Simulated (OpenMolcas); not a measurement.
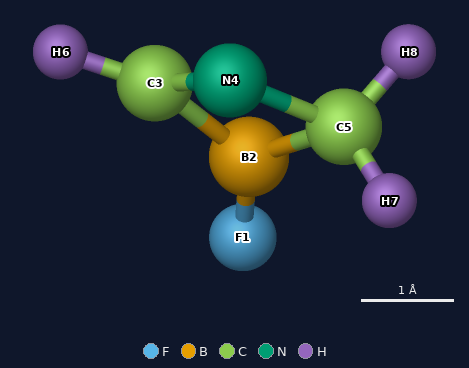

Figure 1. The structure as given in the input (ball-and-stick view, seen at a tilt; atoms are numbered from 1 in the order of the input). Bond lengths as drawn: B–C 1.55 to 1.58 Å, B–F 1.31 Å, C–H 1.09 Å and C–N 1.29 to 1.51 Å.

# Excited-state calculation of C₂H₃BFN (part 1 of 4)

The run: excited-state calculation of C₂H₃BFN, SMILES FB1C=NC1. Method and program: MC-PDFT (tPBE)/ANO-XS-VDZP, DKH2 (OpenMolcas 26.06).

The geometry comes from this level: PBE0-D4/def2-TZVP.

## The input
```
* C2H3BFN MC-PDFT

&gateway
  coord
  8
  angstrom
  F        0.213200      -1.007300       1.918400
  B       -0.024100      -0.304800       0.836200
  C        0.319000       1.128500       0.345800
  N        0.303900       0.728600      -0.881200
  C       -0.301700      -0.640600      -0.682300
  H        0.656500       2.120900       0.633900
  H        0.257100      -1.432700      -1.186200
  H       -1.331600      -0.649700      -1.040300
  basis=ANO-XS-VDZP
  group=NoSym
  ricd

&seward
  relativistic=R02E00

&rasscf
  fileorb=$CurrDir/step2.RasOrb
  spin=1
  nactel=6 0 0
  inactive=15
  ras2=6
  ciroot=2 2 1
  orblisting=NoCore
  xmsi

&mcpdft
  ksdft=T:PBE
  mspdft
```

Machine: 1 thread of Intel Xeon @ 2.50GHz (Skylake/Cascade Lake), 176 GiB of memory available, shared host.

Command:
```bash
export MOLCAS_MEM=1860
pymolcas step9.inp > step9.log
```

## What the program printed
```
--- Start Module: gateway ---

                                              &GATEWAY

                       available to each process: 1.9 GB of memory, 1 thread

++    Symmetry information:
      ---------------------

                    Character Table for C1

                             E
                    a        1  x, y, xy, Rz, z, xz, Ry, yz, Rx, I
--

++    Basis set information:
      ----------------------

      Basis set label: F.ANO-XS...3S2P1D.

      Electronic valence basis set:
      ------------------
      Associated Effective Charge   9.000000 au
      Associated Actual Charge      9.000000 au
      Nuclear Model: Finite nucleus - Gaussian distribution
        Gaussian exponent, Xi/bohr**(-2):  5.35469E+08

      Shell  nPrim  nBasis  Cartesian Spherical Contaminant
         s       8       3        X
         p       4       2        X
         d       1       1                 X

      Basis set label: B.ANO-XS...3S2P1D.

      Electronic valence basis set:
      ------------------
      Associated Effective Charge   5.000000 au
      Associated Actual Charge      5.000000 au
      Nuclear Model: Finite nucleus - Gaussian distribution
        Gaussian exponent, Xi/bohr**(-2):  7.11787E+08

      Shell  nPrim  nBasis  Cartesian Spherical Contaminant
         s       8       3        X
         p       4       2        X
         d       1       1                 X

      Basis set label: C.ANO-XS...3S2P1D.

      Electronic valence basis set:
      ------------------
      Associated Effective Charge   6.000000 au
      Associated Actual Charge      6.000000 au
      Nuclear Model: Finite nucleus - Gaussian distribution
        Gaussian exponent, Xi/bohr**(-2):  6.80775E+08

      Shell  nPrim  nBasis  Cartesian Spherical Contaminant
         s       8       3        X
         p       4       2        X
         d       1       1                 X

      Basis set label: N.ANO-XS...3S2P1D.

      Electronic valence basis set:
      ------------------
      Associated Effective Charge   7.000000 au
      Associated Actual Charge      7.000000 au
      Nuclear Model: Finite nucleus - Gaussian distribution
        Gaussian exponent, Xi/bohr**(-2):  6.28656E+08

      Shell  nPrim  nBasis  Cartesian Spherical Contaminant
         s       8       3        X
         p       4       2        X
         d       1       1                 X

      Basis set label: C.ANO-XS...3S2P1D.

      Electronic valence basis set:
      ------------------
      Associated Effective Charge   6.000000 au
      Associated Actual Charge      6.000000 au
      Nuclear Model: Finite nucleus - Gaussian distribution
        Gaussian exponent, Xi/bohr**(-2):  6.80775E+08

      Shell  nPrim  nBasis  Cartesian Spherical Contaminant
         s       8       3        X
         p       4       2        X
         d       1       1                 X

      Basis set label: H.ANO-XS...2S1P.

      Electronic valence basis set:
      ------------------
      Associated Effective Charge   1.000000 au
      Associated Actual Charge      1.000000 au
      Nuclear Model: Finite nucleus - Gaussian distribution
        Gaussian exponent, Xi/bohr**(-2):  2.12482E+09

      Shell  nPrim  nBasis  Cartesian Spherical Contaminant
         s       4       2        X
         p       1       1        X
--

++    Molecular structure info:
      -------------------------

                    ************************************************
                    **** Cartesian Coordinates / bohr, angstrom ****
                    ************************************************

     Center  Label                x              y              z                     x              y              z
        1      F1               0.402890      -1.903521       3.625251              0.213200      -1.007300       1.918400
        2      B2              -0.045542      -0.575989       1.580189             -0.024100      -0.304800       0.836200
        3      C3               0.602823       2.132556       0.653467              0.319000       1.128500       0.345800
        4      N4               0.574288       1.376854      -1.665227              0.303900       0.728600      -0.881200
        5      C5              -0.570130      -1.210559      -1.289360             -0.301700      -0.640600      -0.682300
        6      H6               1.240605       4.007920       1.197897              0.656500       2.120900       0.633900
        7      H7               0.485849      -2.707411      -2.241593              0.257100      -1.432700      -1.186200
        8      H8              -2.516359      -1.227755      -1.965882             -1.331600      -0.649700      -1.040300

                    ***************************************
                    *    InterNuclear Distances / bohr    *
                    ***************************************

               1 F1            2 B2            3 C3            4 N4            5 C5            6 H6
    1 F1       0.000000
    2 B2       2.479054        0.000000
    3 C3       5.016113        2.935201        0.000000
    4 N4       6.227310        3.838034        2.438902        0.000000
    5 C5       5.057703        2.985328        4.040645        2.854063        0.000000
    6 H6       6.445072        4.776248        2.054303        3.945119        6.057865        0.000000
    7 H7       5.922244        4.408101        5.640952        4.125681        2.064559        7.582573
    8 H8       6.343456        4.370853        5.280339        4.052960        2.060530        7.178898

               7 H7            8 H8
    7 H7       0.000000
    8 H8       3.358370        0.000000

                    *******************************************
                    *    InterNuclear Distances / angstrom    *
                    *******************************************

               1 F1            2 B2            3 C3            4 N4            5 C5            6 H6
    1 F1       0.000000
    2 B2       1.311859        0.000000
    3 C3       2.654413        1.553241        0.000000
    4 N4       3.295351        2.031000        1.290611        0.000000
    5 C5       2.676421        1.579768        2.138217        1.510305        0.000000
    6 H6       3.410585        2.527481        1.087090        2.087667        3.205684        0.000000
    7 H7       3.133917        2.332667        2.985063        2.183216        1.092518        4.012525
    8 H8       3.356813        2.312956        2.794235        2.144734        1.090386        3.798909

               7 H7            8 H8
    7 H7       0.000000
    8 H8       1.777173        0.000000

                    **************************************
                    *    Valence Bond Angles / degree    *
                    **************************************
                          Atom centers                 Phi
                      1 F1       2 B2       3 C3       135.61
                      1 F1       2 B2       5 C5       135.31
                      3 C3       2 B2       5 C5        86.07
                      2 B2       3 C3       4 N4        90.67
                      2 B2       3 C3       6 H6       145.82
                      4 N4       3 C3       6 H6       122.58
                      3 C3       4 N4       5 C5        99.23
                      2 B2       5 C5       4 N4        82.15
                      2 B2       5 C5       7 H7       120.50
                      2 B2       5 C5       8 H8       118.90
                      4 N4       5 C5       7 H7       113.04
                      4 N4       5 C5       8 H8       110.06
                      7 H7       5 C5       8 H8       109.00

           ***************************************************************
           *              Valence Dihedral Angles / degree               *
           ***************************************************************
                    Atom centers                       Phi1     Phi2     Theta
           1 F1       2 B2       3 C3       4 N4        135.61    90.67   151.07
           1 F1       2 B2       3 C3       6 H6        135.61   145.82   -16.29
           5 C5       2 B2       3 C3       6 H6         86.07   145.82  -177.83
           1 F1       2 B2       5 C5       4 N4        135.31    82.15  -152.62
           1 F1       2 B2       5 C5       7 H7        135.31   120.50   -40.45
           1 F1       2 B2       5 C5       8 H8        135.31   118.90    98.75
           3 C3       2 B2       5 C5       4 N4         86.07    82.15     9.02
           3 C3       2 B2       5 C5       7 H7         86.07   120.50   121.19
           3 C3       2 B2       5 C5       8 H8         86.07   118.90   -99.61
           4 N4       3 C3       2 B2       5 C5         90.67    86.07   -10.47
           2 B2       3 C3       4 N4       5 C5         90.67    99.23    11.08
           5 C5       4 N4       3 C3       6 H6         99.23   122.58  -177.31
           3 C3       4 N4       5 C5       7 H7         99.23   113.04  -130.87
           3 C3       4 N4       5 C5       8 H8         99.23   110.06   106.98
           2 B2       5 C5       4 N4       3 C3         82.15    99.23   -11.00
--

            Nuclear Potential Energy            145.30248046 au

--- Stop Module: gateway /rc=_RC_ALL_IS_WELL_ ---

--- Start Module: seward ---

                                              &SEWARD

                       available to each process: 1.9 GB of memory, 1 thread

               SEWARD will generate:
                  Multipole Moment integrals up to order  2
                  Kinetic Energy integrals
                  Nuclear Attraction integrals (finite nuclei - Gaussian type)
                  One-Electron Hamiltonian integrals
                  Velocity integrals
                  Relativistic Douglas-Kroll-Hess integrals:
                    - Parametrization         : EXP
                    - DKH order of Hamiltonian: 2
                    - DKH order of Properties : 0
                         - multipole moment operators
                         - electric potential operators
                         - contact operators
                  Orbital angular momentum around (  0.2082  -0.1702   0.7361 )
                  Velocity quadrupole around (  0.2082  -0.1702   0.7361 )
                  RI decomposed two-electron repulsion integrals stored Cholesky style
                   - acCD auxiliary basis
                   - CD Threshold:   1.00E-04

                   Integrals are discarded if absolute value <: 1.00E-14
                   Integral cutoff threshold is set to       <: 1.00E-16

            Nuclear Potential Energy            145.30248046 au

      Basis set specifications :
      Symmetry species         a
      Basis functions           85

--- Stop Module: seward /rc=_RC_ALL_IS_WELL_ ---
--- Module seward spent 1 second ---

--- Start Module: rasscf ---

                                              &RASSCF

                       available to each process: 1.9 GB of memory, 1 thread

      Header of the ONEINT file:
      --------------------------

      OrdInt status: non-squared

      Cartesian coordinates in angstrom:
      -----------------------------------------------------
      No.  Label        X            Y            Z
      -----------------------------------------------------
       1   F1         0.21320000  -1.00730000   1.91840000
       2   B2        -0.02410000  -0.30480000   0.83620000
       3   C3         0.31900000   1.12850000   0.34580000
       4   N4         0.30390000   0.72860000  -0.88120000
       5   C5        -0.30170000  -0.64060000  -0.68230000
       6   H6         0.65650000   2.12090000   0.63390000
       7   H7         0.25710000  -1.43270000  -1.18620000
       8   H8        -1.33160000  -0.64970000  -1.04030000
      -----------------------------------------------------
      Nuclear repulsion energy =  145.30248046

++    Wave function specifications:
      -----------------------------

      Number of closed shell electrons          30
      Number of electrons in active shells       6
      Max number of holes in RAS1 space          0
      Max nr of electrons in RAS3 space          0
      Number of inactive orbitals               15
      Number of active orbitals                  6
      Number of secondary orbitals              64
      Spin quantum number                      0.0
      State symmetry                             1
--

++    Orbital specifications:
      -----------------------

      Symmetry species                           1
                                                 a
      Frozen orbitals                            0
      Inactive orbitals                         15
      Active orbitals                            6
      RAS1 orbitals                              0
      RAS2 orbitals                              6
      RAS3 orbitals                              0
      Secondary orbitals                        64
      Deleted orbitals                           0
      Number of basis functions                 85
--

++    CI expansion specifications:
      ----------------------------

      Number of CSFs                           175
      Number of spin combinations              210
      Number of determinants                   400
      Number of root(s) required                 2
      Root chosen for geometry opt.              2
      CI roots used                              1     2
      weights                                0.500 0.500
      highest root included in the CI            2
      max. size of the explicit Hamiltonian    175
--

++    Optimization specifications:
      ----------------------------

      RASSCF algorithm: LK RI/DF
      Maximum number of macro iterations       200
      Maximum number of SX iterations          100
      Threshold for RASSCF energy            1.000E-08
      Threshold for max MO rotation          1.000E-01
      Threshold for max BLB element          1.000E-04
      Level shift parameter                  5.000E-01
      Make Quasi-Newton update
--

      The MO-coefficients are taken from the file:
      step2.RasOrb
      Title: RASSCF average (pseudo-natural) orbitals

      Total molecular charge    0.00

      ************************************************************************************************************************
      *                                            Wave function control section                                             *
      ************************************************************************************************************************

                                         RASSCF iterations: Energy and convergence statistics
                                         ----------------------------------------------------

          iter iter root      energy       change     param      element    value   shift minimum  type update hh:mm:ss
 Nr of preliminary CI iterations:   1
        1   1    4    0  -256.17105541    0.00E+00  -3.43E-05   15  27 1  4.15E-06   0.11   0.00    SX    NO    0:00:00
        2   1    4    0  -256.17105541   -4.77E-10  -2.16E-05   15  27 1  1.65E-06   0.11   0.00    SX    NO    0:00:00
        3   1    3    0  -256.17105541   -1.32E-10  -1.37E-05   15  27 1  1.16E-06   0.11   0.00    SX    NO    0:00:00
        4   1    3    0  -256.17105541   -5.74E-11  -9.15E-06   15  27 1  6.14E-07   0.11   0.00    SX    NO    0:00:00
      Convergence after  4 iterations
        5   1    3    0  -256.17105541   -2.04E-11  -9.15E-06   19  32 1 -4.73E-07   0.11   0.00    SX    NO    0:00:00

 =======================================================================

           Do_Rotate.txt is found in scratch directory.
           Following properties are for XMS intermediate states.

 =======================================================================

      ************************************************************************************************************************
                                                      Wave function printout:
                       occupation of active orbitals, and spin coupling of open shells (u,d: Spin up or down)
      ************************************************************************************************************************

      Note: transformation to natural orbitals
      has been made, which may change the order of the CSFs.

      printout of CI-coefficients larger than  0.05 for root  1
      energy=    -256.251111
      conf/sym  111111     Coeff  Weight
             1  222000  -0.96240 0.92622
             5  2u2d00  -0.12003 0.01441
            29  202200   0.18508 0.03425

      printout of CI-coefficients larger than  0.05 for root  2
      energy=    -256.091000
      conf/sym  111111     Coeff  Weight
             2  22ud00  -0.97035 0.94158
            17  2ud200   0.12606 0.01589
            35  ud2200  -0.13201 0.01743

      Natural orbitals and occupation numbers for root  1
      sym 1:   1.978288   1.905908   1.992973   0.093306   0.020273   0.009252

      Natural orbitals and occupation numbers for root  2
      sym 1:   1.960663   1.972285   1.020446   1.006998   0.024040   0.015567

      ************************************************************************************************************************
      *                                                    Final results                                                     *
      ************************************************************************************************************************

++    Final optimization conditions:
      ------------------------------
```

The OpenMolcas run behind this (8 atoms in its input) took 8.4 s (wall time) on one thread of Intel Xeon Platinum 8259CL (Skylake/Cascade Lake). The machine was shared with other jobs.
